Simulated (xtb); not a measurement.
## Geometry relaxation of C2H8AlN (part 1 of 3)

The run: geometry relaxation of C2H8AlN, SMILES [CH3][Al]([CH3])[NH2]. Method and program: GFN2-xTB (xtb 6.7.1).

The atoms were displaced at random from an optimised geometry.

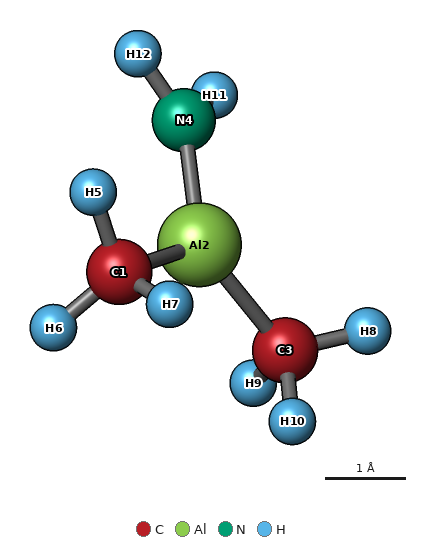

*The structure as given in the input (ball-and-stick view, seen at a tilt; atoms are numbered from 1 in the order of the input). Sticks mark near contacts.*

Bond lengths as drawn: Al–C 1.90 to 2.04 Å, Al–N 1.75 Å, C–H 1.00 to 1.19 Å and H–N 1.03 to 1.05 Å.

Input file (coord)
```
$coord
     -0.955426631350      3.264482983030     -1.495907200254  c
     -0.092067456792     -0.263219951899     -0.199158236274  al
      2.142174637615     -0.813867247354      2.559747419373  c
     -1.570022258862     -2.841618968122     -1.656855174288  n
     -1.891691439795      3.002963784643     -3.378660235480  h
     -2.119686896731      4.305514207825     -0.140179883925  h
      0.650746088276      4.221326908973     -1.734674096100  h
      3.740353815733     -2.101640012241      2.308565022888  h
      1.205909829169     -1.640546837833      4.423716576920  h
      3.026925511903      0.941026918280      3.183186965148  h
     -1.450119136254     -4.756818600908     -1.141130017617  h
     -2.957156823382     -3.102420070582     -2.988375098961  h
$end
```

Hardware: 1 thread of Intel Xeon @ 2.50GHz (Skylake/Cascade Lake), 192 GiB of memory available, shared host.

Run as:
```bash
xtb coord -o lax > coord.out
```

What the program printed
```
* xtb version 6.7.1
   ID    Z sym.   atoms
    1    6 c      1, 3
    2   13 al     2
    3    7 n      4
    4    1 h      5-12

           -------------------------------------------------
          |                Calculation Setup                |
           -------------------------------------------------

          program call               : xtb coord -o lax
          coordinate file            : coord
          omp threads                :                     1

           -------------------------------------------------
          |                 G F N 2 - x T B                 |
           -------------------------------------------------

      * Hamiltonian:
        H0-scaling (s, p, d)           1.850000    2.230000    2.230000
        zeta-weighting                 0.500000
      * Dispersion:
        s8                             2.700000
        a1                             0.520000
        a2                             5.000000
        s9                             5.000000
      * Repulsion:
        kExp                           1.500000    1.000000
        rExp                           1.000000
      * Coulomb:
        alpha                          2.000000
        third order                    shell-resolved
        anisotropic                    true
        a3                             3.000000
        a5                             4.000000
        cn-shift                       1.200000
        cn-exp                         4.000000
        max-rad                        5.000000

          ...................................................
          :                      SETUP                      :
          :.................................................:
          :  # basis functions                  30          :
          :  # atomic orbitals                  29          :
          :  # shells                           17          :
          :  # electrons                        24          :
          :  max. iterations                   250          :
          :  Hamiltonian                  GFN2-xTB          :
          :  restarted?                      false          :
          :  GBSA solvation                  false          :
          :  PC potential                    false          :
          :  electronic temp.          300.0000000     K    :
          :  accuracy                    1.0000000          :
          :  -> integral cutoff          0.2500000E+02      :
          :  -> integral neglect         0.1000000E-07      :
          :  -> SCF convergence          0.1000000E-05 Eh   :
          :  -> wf. convergence          0.1000000E-03 e    :
          :  Broyden damping             0.4000000          :
          :  net charge                          0          :
          :  unpaired electrons                  0          :
          ...................................................

 iter      E             dE          RMSdq      gap      omega  full diag
   1    -12.4414998 -0.124415E+02  0.121E+01    3.94       0.0  T
   2    -12.4763859 -0.348861E-01  0.665E+00    4.62       1.0  T
   3    -12.4813630 -0.497708E-02  0.372E+00    4.29       1.0  T
   4    -12.4937183 -0.123553E-01  0.598E-01    4.34       1.0  T
   5    -12.4941355 -0.417163E-03  0.349E-01    4.59       1.0  T
   6    -12.4950846 -0.949059E-03  0.203E-01    4.51       1.0  T
   7    -12.4951335 -0.488913E-04  0.990E-02    4.48       1.0  T
   8    -12.4951390 -0.550674E-05  0.462E-02    4.48       1.0  T
   9    -12.4951404 -0.145263E-05  0.200E-02    4.50       1.4  T
  10    -12.4951442 -0.378987E-05  0.309E-03    4.49       9.3  T
  11    -12.4951442 -0.146573E-07  0.134E-03    4.49      21.5  T
  12    -12.4951442 -0.888575E-09  0.441E-04    4.49      65.5  T
  13    -12.4951442 -0.292525E-09  0.701E-05    4.49     411.5  T

   *** convergence criteria satisfied after 13 iterations ***

         #    Occupation            Energy/Eh            Energy/eV
      -------------------------------------------------------------
         1        2.0000           -0.5710954             -15.5403
       ...           ...                  ...                  ...
         6        2.0000           -0.4496880             -12.2366
         7        2.0000           -0.4463309             -12.1453
         8        2.0000           -0.4424462             -12.0396
         9        2.0000           -0.4413593             -12.0100
        10        2.0000           -0.3978599             -10.8263
        11        2.0000           -0.3644912              -9.9183
        12        2.0000           -0.3552567              -9.6670 (HOMO)
        13                         -0.1901495              -5.1742 (LUMO)
        14                         -0.1275810              -3.4717
        15                         -0.0436972              -1.1891
        16                         -0.0157415              -0.4283
        17                          0.0186398               0.5072
       ...                                ...                  ...
        29                          0.9707977              26.4167
      -------------------------------------------------------------
                  HL-Gap            0.1651072 Eh            4.4928 eV
             Fermi-level           -0.2727031 Eh           -7.4206 eV

 SCC (total)                   0 d,  0 h,  0 min,  0.007 sec
 SCC setup                      ...        0 min,  0.000 sec (  1.216%)
 Dispersion                     ...        0 min,  0.000 sec (  0.799%)
 classical contributions        ...        0 min,  0.000 sec (  0.304%)
 integral evaluation            ...        0 min,  0.001 sec ( 12.322%)
 iterations                     ...        0 min,  0.004 sec ( 55.876%)
 molecular gradient             ...        0 min,  0.002 sec ( 28.132%)
 printout                       ...        0 min,  0.000 sec (  1.193%)

         :::::::::::::::::::::::::::::::::::::::::::::::::::::
         ::                     SUMMARY                     ::
         :::::::::::::::::::::::::::::::::::::::::::::::::::::
         :: total energy             -12.317282856349 Eh    ::
         :: gradient norm              0.150980604288 Eh/a0 ::
         :: HOMO-LUMO gap              4.492794966308 eV    ::
         ::.................................................::
         :: SCC energy               -12.495128907443 Eh    ::
         :: -> isotropic ES            0.044136699885 Eh    ::
         :: -> anisotropic ES          0.006144061197 Eh    ::
         :: -> anisotropic XC          0.002883493378 Eh    ::
         :: -> dispersion             -0.004732624978 Eh    ::
         :: repulsion energy           0.177846051094 Eh    ::
         :: add. restraining           0.000000000000 Eh    ::
         :: total charge              -0.000000000000 e     ::
         :::::::::::::::::::::::::::::::::::::::::::::::::::::

      -----------------------------------------------------------
     |                   =====================                   |
     |                        A N C O P T                        |
     |                   =====================                   |
     |               Approximate Normal Coordinate               |
     |                Rational Function Optimizer                |
      -----------------------------------------------------------
      -----------------------------------------------------------
     |                   =====================                   |
     |                        A N C O P T                        |
     |                   =====================                   |
     |               Approximate Normal Coordinate               |
     |                Rational Function Optimizer                |
      -----------------------------------------------------------

          ...................................................
          :                      SETUP                      :
          :.................................................:
          :   optimization level               lax          :
          :   max. optcycles                   200          :
          :   ANC micro-cycles                  20          :
          :   degrees of freedom                30          :
          :.................................................:
          :   RF solver                   davidson          :
          :   write xtbopt.log                true          :
          :   linear?                        false          :
          :   energy convergence         0.2000000E-04 Eh   :
          :   grad. convergence          0.2500000E-02 Eh/α :
          :   maxmium RF displ.          1.0000000          :
          :   Hlow (freq-cutoff)         0.1000000E-01      :
          :   Hmax (freq-cutoff)         5.0000000          :
          :   S6 in model hess.         20.0000000          :
          ...................................................

generating ANC from exact Hessian ...
Using Lindh-Hessian (1995)
 Shifting diagonal of input Hessian by    7.4204436964351453E-003
 Lowest  eigenvalues of input Hessian
    0.000000    0.000000    0.000000    0.000000    0.000000    0.000000
    0.010000    0.010335    0.010708    0.012255    0.013064    0.014498
    0.025264    0.032078    0.037107    0.040971    0.049023    0.063754
 Highest eigenvalues
    0.980412    1.015500    1.088469    1.154446    1.288845    1.575073

........................................................................
.............................. CYCLE    1 ..............................
........................................................................

 iter      E             dE          RMSdq      gap      omega  full diag
   1    -12.4951442 -0.124951E+02  0.265E-05    4.49       0.0  T
   2    -12.4951442 -0.127720E-11  0.238E-05    4.49    1211.2  T
   3    -12.4951442 -0.344613E-12  0.121E-05    4.49    2378.4  T
     SCC iter.                  ...        0 min,  0.001 sec
     gradient                   ...        0 min,  0.002 sec
 * total energy  :   -12.3172829 Eh     change       -0.7517542E-11 Eh
   gradient norm :     0.1509807 Eh/α   predicted     0.0000000E+00 (-100.00%)
   displ. norm   :     0.2626451 α      lambda       -0.2597953E-01
   maximum displ.:     0.1445707 α      in ANC's #16, #24, #29, ...

........................................................................
.............................. CYCLE    2 ..............................
........................................................................

 iter      E             dE          RMSdq      gap      omega  full diag
   1    -12.5027421 -0.125027E+02  0.796E-01    4.54       0.0  T
   2    -12.5030890 -0.346899E-03  0.538E-01    4.54       1.0  T
   3    -12.5031684 -0.794369E-04  0.331E-01    4.53       1.0  T
   4    -12.5032022 -0.337830E-04  0.119E-01    4.53       1.0  T
   5    -12.5032115 -0.932955E-05  0.591E-02    4.53       1.0  T
   6    -12.5032134 -0.191150E-05  0.238E-02    4.53       1.2  T
   7    -12.5032135 -0.908985E-07  0.899E-03    4.53       3.2  T
   8    -12.5032136 -0.120654E-06  0.361E-03    4.53       8.0  T
   9    -12.5032136 -0.468157E-08  0.111E-03    4.53      25.9  T
  10    -12.5032136 -0.945571E-09  0.342E-04    4.53      84.4  T
  11    -12.5032136 -0.605080E-10  0.442E-05    4.53     653.8  T
     SCC iter.                  ...        0 min,  0.003 sec
     gradient                   ...        0 min,  0.002 sec
 * total energy  :   -12.3341252 Eh     change       -0.1684229E-01 Eh
   gradient norm :     0.0547645 Eh/α   predicted    -0.1388583E-01 ( -17.55%)
   displ. norm   :     0.1685264 α      lambda       -0.5589913E-02
   maximum displ.:     0.0808836 α      in ANC's #4, #24, #19, ...

........................................................................
.............................. CYCLE    3 ..............................
........................................................................
```

Run time: the xtb run behind this (12 atoms in its input) needed 0.1 s (wall time) on one thread of Intel Xeon Platinum 8259CL (Skylake/Cascade Lake). The machine was shared with other jobs.
